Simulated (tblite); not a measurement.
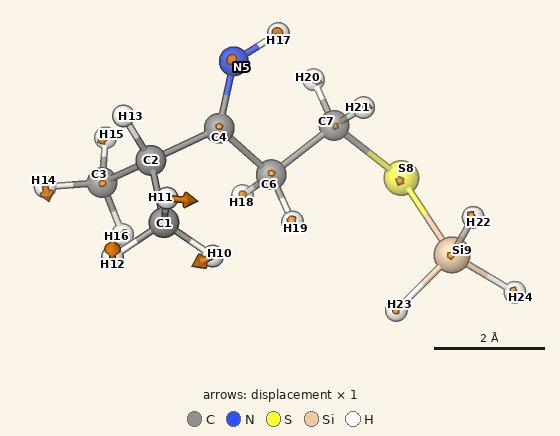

A relaxation of C₆H₁₅NSSi. The starting structure is drawn; orange arrows show the displacements, at their true length. The two geometries are superimposed by the best rigid fit.

The picture is a ball-and-stick view, seen at a tilt.

All numbers below come from GFN2-xTB geometry optimisation, gas phase (tblite). 

Question: Atoms of which element are displaced furthest, and by how much?

Answer: Hydrogen: up to 0.62 Å, against 0.24 Å for nitrogen.

Question: What did the optimiser do to the structure, and how much energy did it gain?

Answer: The largest move after the best rigid fit is that of H11, 0.62 Å. By element the largest moves are H 0.62 Å, N 0.24 Å, S 0.17 Å, Si 0.12 Å, C 0.12 Å. Among the contacts that change: C1–H12 1.129 → 1.087 Å, C1–C2 1.491 → 1.530 Å, Si9–H22 1.497 → 1.459 Å, C1–H11 1.118 → 1.088 Å. Bond angles that change, for instance: S8–Si9–H24 114.3° → 103.6°, C4–N5–H17 126.9° → 116.4°, N5–C4–C6 119.4° → 126.8°. Among other motions, groups turn about C1–C2 by about 35°. The energy falls by 16.2 kcal/mol in 64 geometry steps. Cost: 0.75 s on 1 thread of Intel(R) Xeon(R) Platinum 8488C, with other jobs on the host.
